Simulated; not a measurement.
## Geometry relaxation, with input and output: CH6AlN (part 1 of 2)

- system: CH6AlN
- method: RKS BHLYP-D4/def2-mTZVP

The input holds or restrains some coordinates. It belongs to a series of runs on one base structure; here: pulled along the bonds that form and break, towards end B. Figures and captions count atoms from 1; the log counts them from 0 in places.

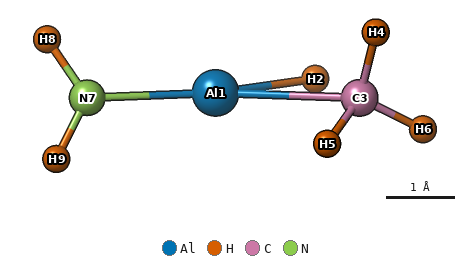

*The starting structure (ball-and-stick view, seen at a tilt; atoms are numbered from 1 in the order of the input). Sticks mark near contacts.*

Bond lengths as drawn: Al–C 2.17 Å, Al–H 1.76 Å, Al–N 1.92 Å, C–H 1.11 Å and H–N 1.06 Å.

### The input
```yaml
crystal:
  periodic: [false, false, false]
  atoms:
    - { symbol: Al, position_ang: [0.0, 0.0, 0.0] }
    - { symbol: H, position_ang: [1.0219, 0.0, 1.433] }
    - { symbol: C, position_ang: [2.1347, 0.0, 0.3896] }
    - { symbol: H, position_ang: [2.4643, -1.0462, 0.2194] }
    - { symbol: H, position_ang: [1.9982, 0.508, -0.5878] }
    - { symbol: H, position_ang: [2.9043, 0.5381, 0.9814] }
    - { symbol: "N", position_ang: [-1.6627, 0.0, -0.96] }
    - { symbol: H, position_ang: [-2.3316, -0.8164, -0.8614] }
    - { symbol: H, position_ang: [-1.9118, 0.8164, -1.5886] }
basis:
  gaussian: { orbitals: def2-mTZVP }
hamiltonian:
  xc: { name: BHLYP }
  dispersion: d4
relax:
  f_tol: 0.15
  max_steps: 25
  restrain:
    - { distance: [1, 2], at: 1.11, k: 30.0 }
    - { distance: [0, 1], at: 2.76, k: 30.0 }
    - { distance: [0, 2], at: 3.17, k: 30.0 }
output:
  orbitals: {}
```

Launched with:
```bash
dft run input.yaml --threads 2 --pin off --max-ram 3072MiB --backend cpu --events-out ev --progress --plain --runs-dir out
```

### Output
```
The last accepted step is kept in [file] (removed where the run ends without a failure and the disk answers)
Engine: dft, aarch64-unknown-linux-gnu
Functional definition: BHLYP
  parameter a = 0.5
  exchange = (1 - a)*b88_x + a*exact_x
  correlation = lyp_c
780 factors; integrals over basis functions are off by at most 6.8e-4 eV
mean field evaluation 1: about -9206.3555 eV, gradient 6.8e1 eV
mean field evaluation 2: about -9198.6693 eV, gradient 8.4e1 eV
mean field evaluation 4: about -9216.0263 eV, gradient 5.2e0 eV
mean field evaluation 8: about -9216.0964 eV, gradient 1.9e-1 eV
mean field evaluation 16: about -9216.0969 eV, gradient 2.4e-4 eV
mean field -9216.09685049 eV, -338.6853123608 hartree, gradient 6.8e-5 eV, S^2 0.000000; 0 other end points of the search recorded, 0 dependent functions left out
the calculation of the forces begins
reference -9216.09702960 eV, -338.6853189427 hartree; 16, 16 occupied and 62, 62 virtual orbitals, 780 factors
relax step   1: F+E_penalty+E_count = -9216.23332629 eV  Δ(F+E_penalty+E_count) = +0.000e0 eV  max|allowed force component| = 4.563e0 eV/Å  E_restraint = 32.58874279 eV  max|allowed force component, restraints' pulls added| = 5.149e1 eV/Å  Δτ_max = 0.0000 Å  (28 SCF iters, accepted)
  distance H 1 - C 2 = 1.5255 Å
  distance Al 0 - H 1 = 1.7600 Å
  distance Al 0 - C 2 = 2.1700 Å
these checks for a lower state are left out or cut short: starts, cluster_reference, orbital_swaps, neighbouring_geometries, increment
780 factors; integrals over basis functions are off by at most 6.4e-4 eV
mean field -9217.24908905 eV, -338.7276563467 hartree, gradient 2.5e-5 eV, S^2 0.000000; 0 other end points of the search recorded, 0 dependent functions left out
[... from here on the field's lines of each further geometry are left out, up to the last ...]
relax step   2: F+E_penalty+E_count = -9217.40961668 eV  Δ(F+E_penalty+E_count) = -1.176e0 eV  max|allowed force component| = 3.789e0 eV/Å  E_restraint = 18.27683521 eV  max|allowed force component, restraints' pulls added| = 3.791e1 eV/Å  Δτ_max = 0.1923 Å  (35 SCF iters, accepted)
relax step   3: F+E_penalty+E_count = -9217.84629071 eV  Δ(F+E_penalty+E_count) = -4.367e-1 eV  max|allowed force component| = 6.110e0 eV/Å  E_restraint = 7.60164527 eV  max|allowed force component, restraints' pulls added| = 1.901e1 eV/Å  Δτ_max = 0.1949 Å  (29 SCF iters, accepted)
relax step   4: F+E_penalty+E_count = -9218.48361454 eV  Δ(F+E_penalty+E_count) = -6.373e-1 eV  max|allowed force component| = 7.708e0 eV/Å  E_restraint = 1.73009204 eV  max|allowed force component, restraints' pulls added| = 7.332e0 eV/Å  Δτ_max = 0.1949 Å  (28 SCF iters, accepted)
relax step   5: F+E_penalty+E_count = -9220.32349735 eV  Δ(F+E_penalty+E_count) = -1.840e0 eV  max|allowed force component| = 2.185e0 eV/Å  E_restraint = 0.05418219 eV  max|allowed force component, restraints' pulls added| = 1.518e0 eV/Å  Δτ_max = 0.1969 Å  (28 SCF iters, accepted)
relax step   6: F+E_penalty+E_count = -9220.92826279 eV  Δ(F+E_penalty+E_count) = -6.048e-1 eV  max|allowed force component| = 1.234e0 eV/Å  E_restraint = 0.02527627 eV  max|allowed force component, restraints' pulls added| = 1.234e0 eV/Å  Δτ_max = 0.1988 Å  (27 SCF iters, accepted)
relax step   7: F+E_penalty+E_count = -9221.14633566 eV  Δ(F+E_penalty+E_count) = -2.181e-1 eV  max|allowed force component| = 7.324e-1 eV/Å  E_restraint = 0.02218043 eV  max|allowed force component, restraints' pulls added| = 6.539e-1 eV/Å  Δτ_max = 0.2000 Å  (28 SCF iters, accepted)
relax step   8: F+E_penalty+E_count = -9221.20137250 eV  Δ(F+E_penalty+E_count) = -5.504e-2 eV  max|allowed force component| = 5.361e-1 eV/Å  E_restraint = 0.01115464 eV  max|allowed force component, restraints' pulls added| = 4.261e-1 eV/Å  Δτ_max = 0.2000 Å  (28 SCF iters, accepted)
relax step   9: F+E_penalty+E_count = -9221.21729852 eV  Δ(F+E_penalty+E_count) = -1.593e-2 eV  max|allowed force component| = 6.300e-1 eV/Å  E_restraint = 0.00963625 eV  max|allowed force component, restraints' pulls added| = 1.603e-1 eV/Å  Δτ_max = 0.0844 Å  (23 SCF iters, accepted)
relax step  10: F+E_penalty+E_count = -9221.24382664 eV  Δ(F+E_penalty+E_count) = -2.653e-2 eV  max|allowed force component| = 7.800e-1 eV/Å  E_restraint = 0.01908174 eV  max|allowed force component, restraints' pulls added| = 4.877e-1 eV/Å  Δτ_max = 0.1961 Å  (28 SCF iters, accepted)
relax step  11: F+E_penalty+E_count = -9221.25603098 eV  Δ(F+E_penalty+E_count) = -1.220e-2 eV  max|allowed force component| = 6.957e-1 eV/Å  E_restraint = 0.01476852 eV  max|allowed force component, restraints' pulls added| = 3.637e-1 eV/Å  Δτ_max = 0.0870 Å  (23 SCF iters, accepted)
relax step  12: F+E_penalty+E_count = -9221.26885099 eV  Δ(F+E_penalty+E_count) = -1.282e-2 eV  max|allowed force component| = 5.804e-1 eV/Å  E_restraint = 0.00745442 eV  max|allowed force component, restraints' pulls added| = 4.155e-1 eV/Å  Δτ_max = 0.1925 Å  (27 SCF iters, accepted)
relax step  13: F+E_penalty+E_count = -9221.24712202 eV  Δ(F+E_penalty+E_count) = +2.173e-2 eV  max|allowed force component| = 7.964e-1 eV/Å  E_restraint = 0.00652601 eV  max|allowed force component, restraints' pulls added| = 7.964e-1 eV/Å  Δτ_max = 0.1940 Å  (28 SCF iters, rejected (line search))
relax step  14: F+E_penalty+E_count = -9221.28528794 eV  Δ(F+E_penalty+E_count) = -1.644e-2 eV  max|allowed force component| = 5.426e-1 eV/Å  E_restraint = 0.00682381 eV  max|allowed force component, restraints' pulls added| = 3.519e-1 eV/Å  Δτ_max = 0.0970 Å  (23 SCF iters, accepted)
relax step  15: F+E_penalty+E_count = -9221.30088718 eV  Δ(F+E_penalty+E_count) = -1.560e-2 eV  max|allowed force component| = 4.748e-1 eV/Å  E_restraint = 0.00583892 eV  max|allowed force component, restraints' pulls added| = 8.156e-2 eV/Å  Δτ_max = 0.0997 Å  (23 SCF iters, accepted)
relax step  16: F+E_penalty+E_count = -9221.31442431 eV  Δ(F+E_penalty+E_count) = -1.354e-2 eV  max|allowed force component| = 4.919e-1 eV/Å  E_restraint = 0.00725827 eV  max|allowed force component, restraints' pulls added| = 2.168e-1 eV/Å  Δτ_max = 0.1436 Å  (24 SCF iters, accepted)
relax step  17: F+E_penalty+E_count = -9221.32547639 eV  Δ(F+E_penalty+E_count) = -1.105e-2 eV  max|allowed force component| = 4.442e-1 eV/Å  E_restraint = 0.00726531 eV  max|allowed force component, restraints' pulls added| = 3.476e-1 eV/Å  Δτ_max = 0.1983 Å  (27 SCF iters, accepted)
relax step  18: F+E_penalty+E_count = -9221.34459716 eV  Δ(F+E_penalty+E_count) = -1.912e-2 eV  max|allowed force component| = 4.074e-1 eV/Å  E_restraint = 0.00484863 eV  max|allowed force component, restraints' pulls added| = 1.337e-1 eV/Å  Δτ_max = 0.2000 Å  (27 SCF iters, accepted)
relax step  19: F+E_penalty+E_count = -9221.34732589 eV  Δ(F+E_penalty+E_count) = -2.729e-3 eV  max|allowed force component| = 5.286e-1 eV/Å  E_restraint = 0.00505138 eV  max|allowed force component, restraints' pulls added| = 5.286e-1 eV/Å  Δτ_max = 0.1950 Å  (27 SCF iters, accepted)
relax step  20: F+E_penalty+E_count = -9221.36934026 eV  Δ(F+E_penalty+E_count) = -2.201e-2 eV  max|allowed force component| = 4.111e-1 eV/Å  E_restraint = 0.00473485 eV  max|allowed force component, restraints' pulls added| = 2.200e-1 eV/Å  Δτ_max = 0.2000 Å  (27 SCF iters, accepted)
relax step  21: F+E_penalty+E_count = -9221.38076116 eV  Δ(F+E_penalty+E_count) = -1.142e-2 eV  max|allowed force component| = 4.155e-1 eV/Å  E_restraint = 0.00421322 eV  max|allowed force component, restraints' pulls added| = 4.381e-2 eV/Å  Δτ_max = 0.2000 Å  (27 SCF iters, accepted)
relax step  22: F+E_penalty+E_count = -9221.36921919 eV  Δ(F+E_penalty+E_count) = +1.154e-2 eV  max|allowed force component| = 8.250e-1 eV/Å  E_restraint = 0.00317721 eV  max|allowed force component, restraints' pulls added| = 8.250e-1 eV/Å  Δτ_max = 0.1951 Å  (28 SCF iters, rejected (line search))
relax step  23: F+E_penalty+E_count = -9221.37344395 eV  Δ(F+E_penalty+E_count) = +7.317e-3 eV  max|allowed force component| = 4.745e-1 eV/Å  E_restraint = 0.00389551 eV  max|allowed force component, restraints' pulls added| = 4.745e-1 eV/Å  Δτ_max = 0.0950 Å  (27 SCF iters, rejected (line search))
the calculation of the forces begins
reference -9221.19771631 eV, -338.8727657223 hartree; 16, 16 occupied and 62, 62 virtual orbitals, 780 factors
relax step  24: F+E_penalty+E_count = -9221.38244515 eV  Δ(F+E_penalty+E_count) = -1.684e-3 eV  max|allowed force component| = 4.088e-1 eV/Å  E_restraint = 0.00404923 eV  max|allowed force component, restraints' pulls added| = 6.836e-2 eV/Å  Δτ_max = 0.0465 Å  (24 SCF iters, accepted)
  distance H 1 - C 2 = 1.0952 Å
  distance Al 0 - H 1 = 2.7621 Å
  distance Al 0 - C 2 = 3.1768 Å
```

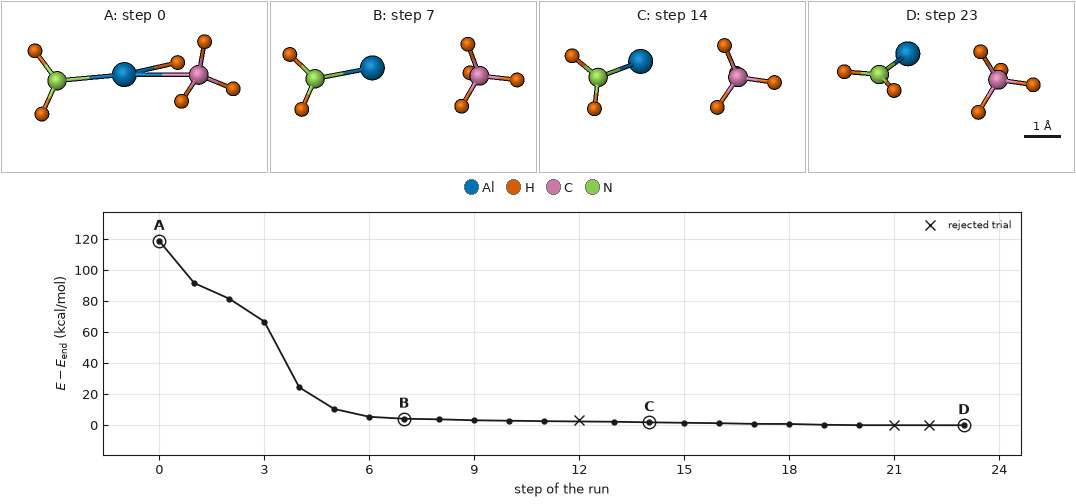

*Frames of the restrained relaxation (ball-and-stick view, seen at a tilt) above the curves, on which the letters mark them (the first geometry is step 0 here and step 1 in the log).*

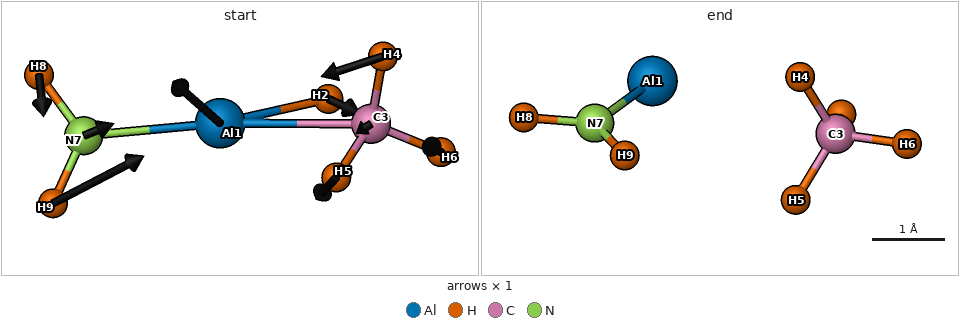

*Before (left) and after (right) the restrained relaxation, at one scale (ball-and-stick view, seen at a tilt). The black arrows give the displacements, at true length.*

H9 moves most after the best rigid fit: 1.58 Å. By element the largest moves are H 1.58 Å, Al 1.55 Å, N 0.47 Å, C 0.26 Å. Distances before and after: Al1–C3 2.170 → 3.177 Å, Al1–H2 1.760 → 2.762 Å, H2–C3 1.525 → 1.095 Å, Al1–N7 1.920 → 1.798 Å. New bonds form: H2–C3 (1.53 → 1.10 Å). Bonds break: Al1–C3 (2.17 → 3.18 Å), Al1–H2 (1.76 → 2.76 Å). Among the angles that change: H8–N7–H9 120.0° → 108.5°, Al1–N7–H9 120.0° → 128.2°, Al1–N7–H8 120.0° → 123.3°. After 23 geometry steps the energy has fallen by 118.7 kcal/mol. The largest force component goes from 4.6 to 0.41 eV/Å. The line search rejected the trial steps at points 12, 21, 22 (counted from 0) and went back. (Atoms are counted from 1 in the order of the input.)

```
780 factors; integrals over basis functions are off by at most 1.0e-3 eV
mean field -9221.19754425 eV, -338.8727593991 hartree, gradient 1.9e-5 eV, S^2 0.000000; 1 other end points of the search recorded, 0 dependent functions left out
the calculation of the forces begins
reference -9221.19771631 eV, -338.8727657223 hartree; 16, 16 occupied and 62, 62 virtual orbitals, 780 factors
Total energy: -9221.38261722 eV, -338.8795607050 hartree
Atom 0 at    -1.171371    -0.191442     0.984446 Å, force    -0.272188    -0.028651     0.060969 eV/Å
Atom 1 at     1.537127     0.210282     1.347799 Å, force     0.222886    -0.028865    -0.408759 eV/Å
Atom 2 at     1.919761     0.128297     0.324876 Å, force     0.041572     0.064232     0.372508 eV/Å
Atom 3 at     1.636819    -0.826024    -0.097162 Å, force     0.002820     0.001257    -0.004510 eV/Å
Atom 4 at     1.522850     0.934084    -0.277843 Å, force    -0.001561     0.003255     0.005843 eV/Å
Atom 5 at     2.998862     0.202621     0.349969 Å, force    -0.002566    -0.002036    -0.001423 eV/Å
Atom 6 at    -1.242776    -0.157655    -0.811438 Å, force     0.038147    -0.000427    -0.068355 eV/Å
Atom 7 at    -2.082148    -0.348287    -1.334711 Å, force     0.002780     0.017000     0.011711 eV/Å
Atom 8 at    -0.501825     0.048023    -1.460336 Å, force    -0.031889    -0.025766     0.032017 eV/Å
Dipole moment:     0.114313     0.015258    -0.289834 e Å
```

### Trajectory as extended XYZ (Å, eV, eV/Å), 24 frames, from step=1 to step=24
```
9
Properties=species:S:1:pos:R:3:forces:R:3 step=1 energy=-9216.23333
Al    0.0000    0.0000    0.0000   -4.5630  -0.2165  -0.5456
H     1.0219    0.0000    1.4330    1.9964   0.0170  -2.7125
C     2.1347    0.0000    0.3896    1.9700  -0.4716   3.2335
H     2.4643   -1.0462    0.2194   -0.3857   0.5771   0.1432
H     1.9982    0.5080   -0.5878   -0.7131   0.1951   0.4372
H     2.9043    0.5381    0.9814   -0.0204  -0.2481  -0.8727
N    -1.6627    0.0000   -0.9600    0.9789   0.2759   0.0577
H    -2.3316   -0.8164   -0.8614    0.9434   1.9010  -0.6841
H    -1.9118    0.8164   -1.5886   -0.2064  -2.0298   0.9433
9
Properties=species:S:1:pos:R:3:forces:R:3 step=2 energy=-9217.40962
Al   -0.1670   -0.0009   -0.0954   -2.1115  -0.3002  -0.0318
H     1.1342    0.0000    1.4680    3.5728  -0.0130  -3.7887
C     2.1942   -0.0018    0.4444   -1.1894  -0.1171   1.9654
H     2.4650   -1.0455    0.2218   -0.1744   0.4756   0.4937
H     1.9957    0.5052   -0.5757   -0.3533  -0.5604   2.2643
H     2.9148    0.5421    0.9839    1.6553   0.4035   0.1796
N    -1.6757    0.0009   -0.9699   -1.2926   0.0920  -0.9573
H    -2.3294   -0.8090   -0.8651    0.4111   1.6008  -0.7402
H    -1.9145    0.8088   -1.5864   -0.5180  -1.5812   0.6150
9
Properties=species:S:1:pos:R:3:forces:R:3 step=3 energy=-9217.84629
Al   -0.3381   -0.0036   -0.1887    4.7359  -0.3153   3.5951
H     1.2763   -0.0002    1.4692    3.1963  -0.0213  -3.8077
C     2.2393   -0.0015    0.5160   -4.0879  -0.8141  -0.4626
H     2.4644   -1.0414    0.2281    0.1605   0.5515   0.8054
H     1.9952    0.4972   -0.5492    0.0850  -0.7990   3.1649
H     2.9354    0.5482    0.9915    3.2019   1.2749   1.1362
N    -1.7019    0.0009   -0.9849   -6.1095   0.0881  -3.7139
H    -2.3322   -0.8012   -0.8710   -0.2679   1.0972  -0.8173
H    -1.9212    0.8015   -1.5854   -0.9143  -1.0619   0.1000
9
Properties=species:S:1:pos:R:3:forces:R:3 step=4 energy=-9218.48361
Al   -0.4843   -0.0092   -0.2357    7.7082  -0.2957   5.4022
H     1.4700   -0.0005    1.4470    1.5479  -0.0736  -2.8075
C     2.2912   -0.0089    0.5851   -3.8317  -0.3009  -1.6239
H     2.4749   -1.0348    0.2478    0.5740   0.3213   0.9101
H     2.0016    0.4816   -0.4816    0.2753  -0.7116   3.2476
H     3.0045    0.5700    1.0150    3.0809   0.9177   0.7402
N    -1.7977   -0.0003   -1.0423   -6.3038   0.1668  -4.0757
H    -2.3764   -0.7948   -0.9008   -1.4867   0.0656  -0.9229
H    -1.9664    0.7968   -1.6088   -1.5640  -0.0896  -0.8700
9
Properties=species:S:1:pos:R:3:forces:R:3 step=5 energy=-9220.32350
Al   -0.6117   -0.0146   -0.1518    2.1848  -0.1221   2.1391
H     1.6473    0.0042    1.4055    0.1181  -0.0216  -0.6987
C     2.4062   -0.0063    0.6174   -1.4379   0.4242  -0.5396
H     2.5521   -1.0313    0.3043    0.8086  -0.0491   0.4985
H     2.0259    0.4703   -0.3105    0.2225   0.0093   1.0860
H     3.1944    0.5855    1.0158    1.2571  -0.2755  -0.1263
N    -1.9513   -0.0156   -1.1559   -0.1472   0.0750  -0.5104
H    -2.5432   -0.7937   -1.0054   -1.5183   0.0258  -0.9611
H    -2.1023    0.8013   -1.6938   -1.4877  -0.0660  -0.8875
```

Timing: a run of the BHLYP-D4/def2-mTZVP relaxation behind this (9 atoms in its input) needed 53 s of wall time on 2 threads of Arm Neoverse N1, with a peak memory of 0.16 GiB. The host was shared, so the time is rough. The program was a development build.
